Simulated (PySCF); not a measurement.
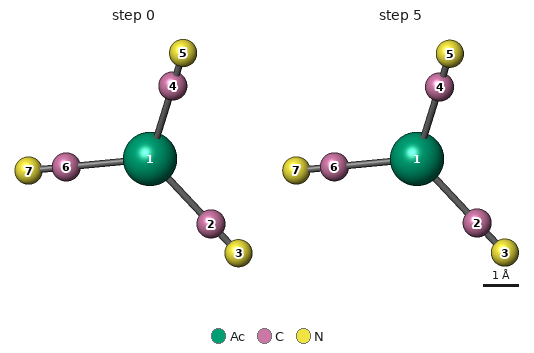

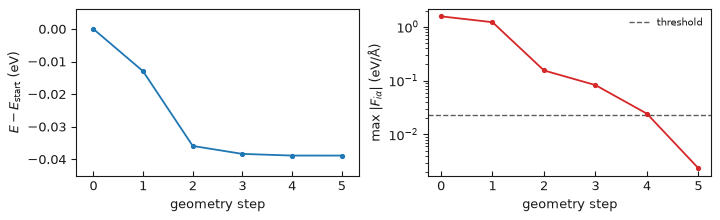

First and last geometry of a relaxation of AcC₃N₃, with the history of the run. The picture is a ball-and-stick view, seen at a tilt.

The calculation used PySCF, RKS PBE, Ac Stuttgart RSC 1997 with ECP60, C def2-SVP, N def2-SVP; non-relativistic Hamiltonian with scalar-relativistic core potentials; density fitting. Set-up: symmetry kept (D3h).

> Did the run converge, and what did it change?

It converged. The largest moves after the best rigid fit, 0.037 Å, are those of C2, C4 and C6. Largest moves by element: C 0.037 Å, N 0.026 Å. Ac stays in place. Among the contacts that change: Ac1–C2 2.593 → 2.557 Å, C2–N3 1.170 → 1.181 Å. After 5 geometry steps the energy has fallen by 0.039 eV. Largest force component: 1.6 eV/Å at the start, 0.0024 eV/Å at the end. Cost: 45 s on 4 threads of Arm Neoverse V1, with other jobs on the host, peak memory 1.2 GiB.
